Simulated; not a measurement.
C3H6ClFO: several calculations on one system

### Relaxation

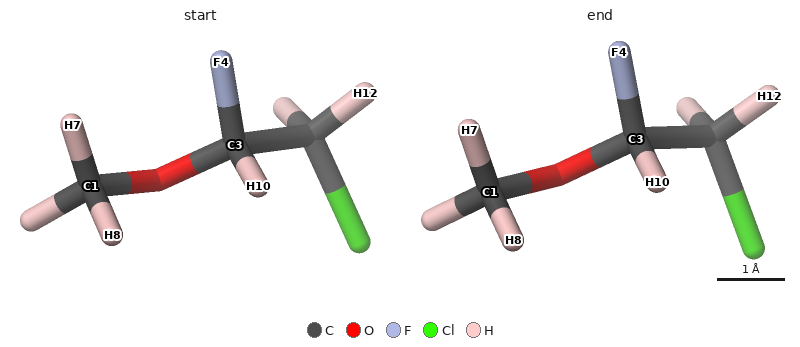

The structure of C₃H₆ClFO before (left) and after (right) a relaxation, at one scale.

The picture is a stick view, seen at a tilt.

The run was meant to prepare an end point of a later path (torsion) calculation, from a guessed geometry; whether the relaxed structure still is that end point isn't judged here.

Computed with RKS PBE0-D4/STO-3G. Set-up: no spin polarisation; force threshold 0.015 eV/Å; at most 40 steps.

Question: What changed between the two?

Answer: The largest move after the best rigid fit is that of the F atom, 0.15 Å. Largest moves by element: F 0.15 Å, H 0.14 Å, Cl 0.13 Å, O 0.11 Å, C 0.10 Å. Near-neighbour distances that change, for instance: C–O 1.365 → 1.460 Å, C–F 1.343 → 1.400 Å, C–H 1.075 → 1.126 Å, C–H 1.158 → 1.108 Å. Among the angles between lasting bonds that change: F–C–C 103.6° → 109.3°, H–C–H 104.7° → 108.8°, O–C–C 110.1° → 106.2°. After 6 accepted moves (7 points after the start) the energy has fallen by 14.2 kcal/mol. Largest force component: 4.1 eV/Å at the start, 0.0027 eV/Å at the end. The line search rejected the trial step at point 6 of the run, counted from 0.

Limits of the set-up: STO-3G is a minimal basis, so the numbers are rough.

### Relaxation

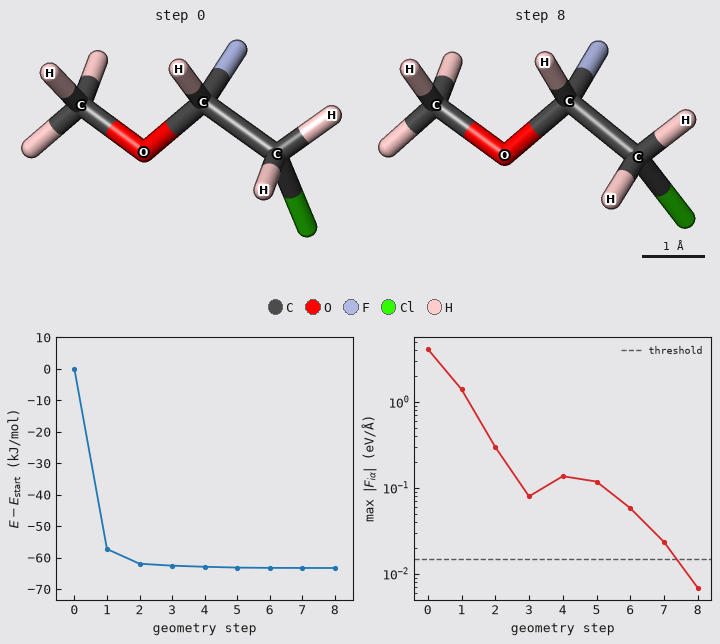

First and last geometry of a relaxation of C₃H₆ClFO, with the history of the run. A stick model, seen at a tilt.

The run was meant to prepare an end point of a later path (torsion) calculation, from a guessed geometry; whether the relaxed structure still is that end point isn't judged here.

Computed with an electronic-structure code, RKS PBE0-D4/STO-3G. Settings: no spin polarisation; force threshold 0.015 eV/Å; at most 40 steps.

> What do the curves and the structures tell?

It converged. After 8 geometry steps the energy has fallen by 63.3 kJ/mol. Largest force component: 4.1 eV/Å at the start, 0.0068 eV/Å at the end. The atom that moves furthest after the best rigid fit is the Cl atom (0.33 Å). Largest moves by element: Cl 0.33 Å, H 0.32 Å, F 0.23 Å, C 0.13 Å, O 0.07 Å. Near-neighbour distances that change, for instance: C–O 1.365 → 1.460 Å, C–H 1.075 → 1.129 Å, C–F 1.343 → 1.395 Å, C–H 1.158 → 1.109 Å. Among the angles between lasting bonds that change: F–C–C 103.6° → 111.4°, H–C–H 104.7° → 108.8°, O–C–C 110.1° → 106.4°. The run took of the order of 50 core-seconds on a shared host.

Limits of the set-up: STO-3G is a minimal basis, so the numbers are rough.

### Path

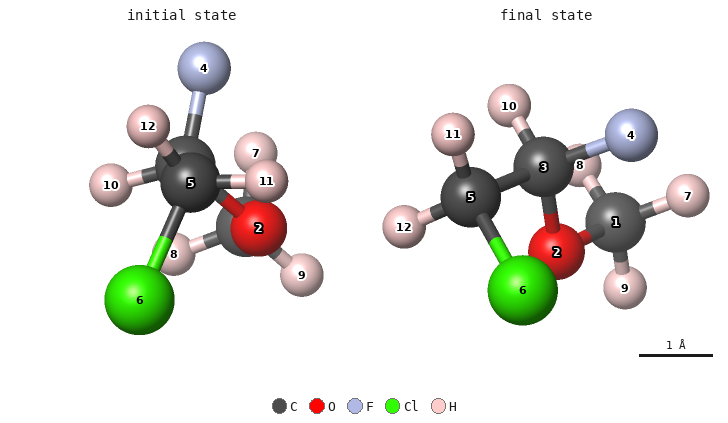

The two relaxed end points of a path for C₃H₆ClFO. Style: ball-and-stick. Shown from a free direction.

The calculation used RKS PBE0-D4/STO-3G.

Input
```yaml
crystal:
  periodic: [false, false, false]
  atoms:
    - { symbol: C, position_ang: [-1.904012, 0.076237, -0.049469] }
    - { symbol: O, position_ang: [-0.634855, -0.16966, 0.629767] }
    - { symbol: C, position_ang: [0.421579, -0.104471, -0.365246] }
    - { symbol: F, position_ang: [0.367605, -1.202676, -1.231298] }
    - { symbol: C, position_ang: [1.774524, -0.137423, 0.430139] }
    - { symbol: Cl, position_ang: [2.066001, 1.455601, 1.270103] }
    - { symbol: H, position_ang: [-2.123082, -0.687241, -0.821689] }
    - { symbol: H, position_ang: [-1.930659, 1.075241, -0.528721] }
    - { symbol: H, position_ang: [-2.688473, 0.031631, 0.724203] }
    - { symbol: H, position_ang: [0.363354, 0.845866, -0.965812] }
    - { symbol: H, position_ang: [1.746624, -0.925748, 1.200658] }
    - { symbol: H, position_ang: [2.618493, -0.312356, -0.258337] }
basis:
  gaussian: { orbitals: STO-3G }
hamiltonian:
  xc: pbe0
  dispersion: d4
neb:
  order_check: false
  images: 5
  f_tol: 0.05
  max_iterations: 60
  initial_path: idpp
  final_atoms:
    - { symbol: C, position_ang: [-1.89495831, 0.20855314, -0.10994175] }
    - { symbol: O, position_ang: [-0.60368372, 0.37001329, 0.55182652] }
    - { symbol: C, position_ang: [0.41016777, -0.21331584, -0.31398876] }
    - { symbol: F, position_ang: [0.23016752, -1.58842381, -0.46168524] }
    - { symbol: C, position_ang: [1.79571, 0.11585385, 0.34304249] }
    - { symbol: Cl, position_ang: [1.97530829, -0.72318037, 1.95165327] }
    - { symbol: H, position_ang: [-2.14831274, -0.85544464, -0.28373403] }
    - { symbol: H, position_ang: [-1.93276331, 0.73913967, -1.0829399] }
    - { symbol: H, position_ang: [-2.64984554, 0.64651926, 0.56392184] }
    - { symbol: H, position_ang: [0.39573703, 0.27138973, -1.33364662] }
    - { symbol: H, position_ang: [2.61885055, -0.22785163, -0.30552519] }
    - { symbol: H, position_ang: [1.88072146, 1.20174835, 0.51531537] }
```

Launched with:
```bash
dft run input.yaml --threads 1 --pin off --max-ram 2048MiB --backend cpu --events-out ev --progress --plain --runs-dir out
```

**Predict the minimum-energy path and its barrier.**

The highest point, image 3, lies 0.139 eV above the start and 0.112 eV above the end; the end is at +0.027 eV relative to the start. The motion is a rotation about the C3–C5 bond by about 135°. No bond forms or breaks between the ends. Among the angles between lasting bonds that change up to the highest image: C3–C5–Cl6 110.7° → 113.7°, O2–C3–C5 106.2° → 108.5°. The band converged in 4 iterations, with a climbing image at the top.

Energies of the converged images:

```
image  path (Å)  E (eV)
    0      0.00   0.000
    1      0.73   0.029
    2      1.47   0.099
    3      2.20   0.139
    4      2.90   0.109
    5      3.60   0.052
    6      4.30   0.027
```

The geometry at the top of the path:

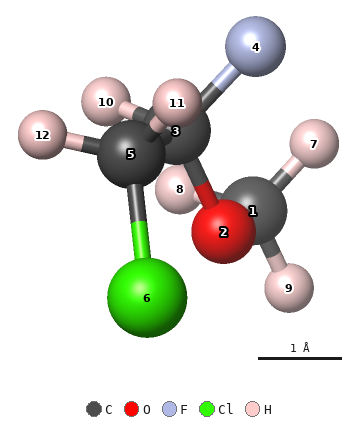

Limits of the set-up: STO-3G is a minimal basis, so the numbers are rough.
